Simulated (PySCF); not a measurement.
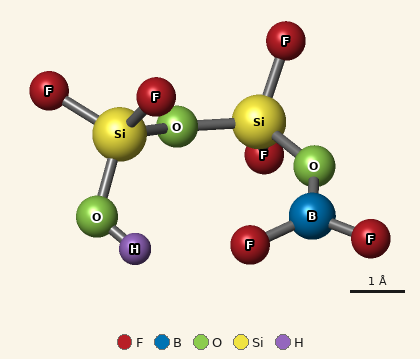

The input geometry (ball-and-stick view, seen at a tilt). Bond lengths as drawn: B–F 1.31 to 1.34 Å, B–O 1.34 Å, F–Si 1.59 to 1.60 Å, H–O 0.96 Å and O–Si 1.61 to 1.64 Å.

## BSi2HO3F6: core-level calculation

System: BSi2HO3F6.
Method: delta-SCF UKS SCAN, pcX-2 on the ionised atom, pcseg-1 elsewhere, spin-free X2C (PySCF 2.14.0).

Figures and captions count atoms from 1; the log counts them from 0 in places.

**Input file**
```
{"job": {"kind": "xps", "holes": 5}, "charge": 0, "multiplicity": 1}
F      0.700223    -3.199100     1.017438
B      0.511377    -2.027240     0.465118
F     -0.669112    -1.802943    -0.118670
O      1.466122    -1.087154     0.480793
Si     1.693202     0.458794    -0.023592
F      2.632591     0.427329    -1.307473
F      2.457203     1.226376     1.140939
O      0.303179     1.191638    -0.389317
Si    -1.308260     1.373614    -0.151330
F     -1.573453     1.035868     1.393336
F     -1.683238     2.897854    -0.409165
O     -2.205825     0.456563    -1.137018
H     -2.073500    -0.495963    -1.078985
```

The first line tells a small driver script what to run in PySCF; the rest is the geometry in Å.

Hardware: 1 CPU thread, shared host.

Run as:
```bash
OMP_NUM_THREADS=1 python <driver script> task.json out
```

**Log**
```
ground state, core basis on atom 0 (F), 212 functions
  cycle   1  E = -1430.85249315  |g| = 1.49e+00
  cycle   2  E = -1430.29087316  |g| = 2.38e+00
  cycle   3  E = -1431.21974147  |g| = 1.21e-01
  cycle   4  E = -1431.22106310  |g| = 8.27e-02
  cycle   5  E = -1431.22213907  |g| = 8.27e-03
  cycle   6  E = -1431.22214777  |g| = 5.11e-03
  cycle   7  E = -1431.22215192  |g| = 2.11e-03
  cycle   8  E = -1431.22215262  |g| = 4.35e-04
  E(ground) = -1431.27542452 Eh
hole in F 1s of atom 0
  cycle   1  E = -1404.81926136  |g| = 2.58e+00
  cycle   2  E = -1404.84743300  |g| = 2.07e+00
[... 65 cycles left out ...]
  cycle   1  E = -1410.56169680  |g| = 2.22e+00
  cycle   2  E = -1410.26860206  |g| = 2.10e+00
  cycle   3  E = -1411.31274217  |g| = 4.17e-01
  cycle   4  E = -1411.33095690  |g| = 3.06e-01
  cycle   5  E = -1411.36070812  |g| = 3.51e-02
  cycle   6  E = -1411.36100870  |g| = 1.76e-02
  cycle   7  E = -1411.36111224  |g| = 5.11e-03
  cycle   8  E = -1411.36111958  |g| = 2.15e-03
  cycle   9  E = -1411.36112211  |g| = 1.18e-03
  cycle  10  E = -1411.36112082  |g| = 2.21e-04
  E(ion) = -1411.41202442 Eh   <S^2> = 0.7612   hole on atom = 1.000   binding energy = 540.066 eV
```

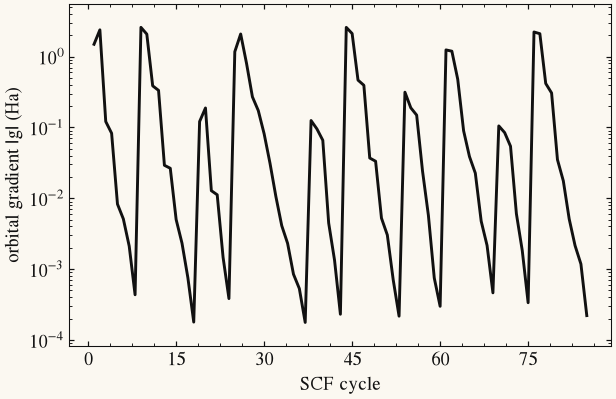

Convergence of the self-consistent field: orbital gradient |g| against the SCF cycle. All cycles printed in the log are drawn one after another.

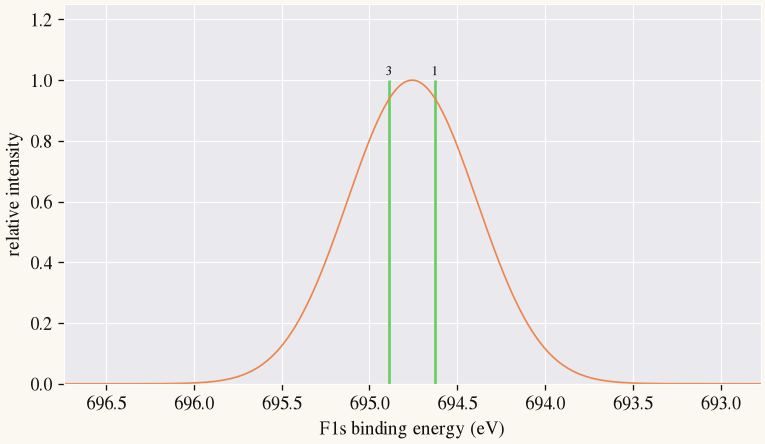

F1s binding energies by ΔSCF of the atoms computed, labelled by atom number, with a Gaussian envelope of 0.8 eV full width. They run from 694.63 eV (atom 1) to 694.89 eV (atom 3).

**Results in brief**

- outcome: converged
- wall time: 38 s
- peak memory: 0.96 GiB

Hardware used: one thread of Intel Xeon 6975P-C. The machine was shared with other jobs.
